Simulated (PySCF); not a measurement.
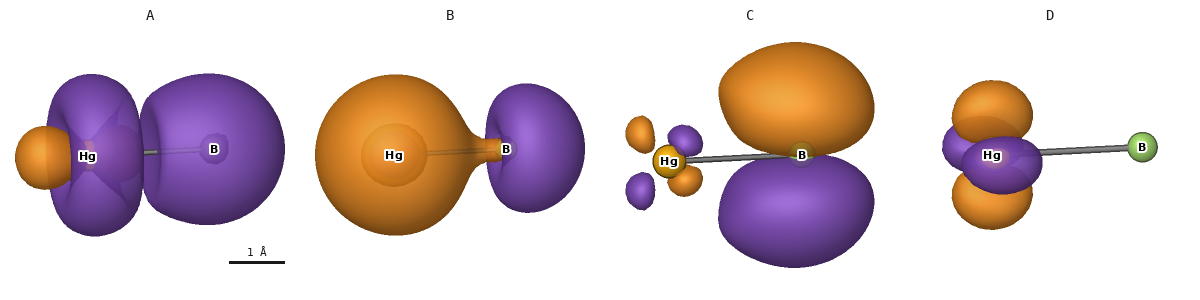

*HgB (charge +1). Four frontier orbitals, each drawn at the value that holds 80 % of its norm (orange and purple are the two phases), in no order; of a degenerate pair one member is drawn.*

Core potentials replace the inner electrons of Hg.

Computed with PySCF 2.14.0, PBE0/def2-SVPD, non-relativistic Hamiltonian with scalar-relativistic core potentials where named, at a bond length of 2.371 Å.

**Label each orbital by symmetry, say whether it is occupied, and order them by energy.**

Orbital D: δ, occupied, −18.96 eV; almost wholly on Hg.
Orbital A: σ, occupied, −17.70 eV; shared between the atoms (Hg 55 %, B 45 %).
Orbital B: σ, occupied, −13.84 eV; shared between the atoms (Hg 55 %, B 45 %).
Orbital C: π, empty, −9.47 eV; mainly on B (95 %).
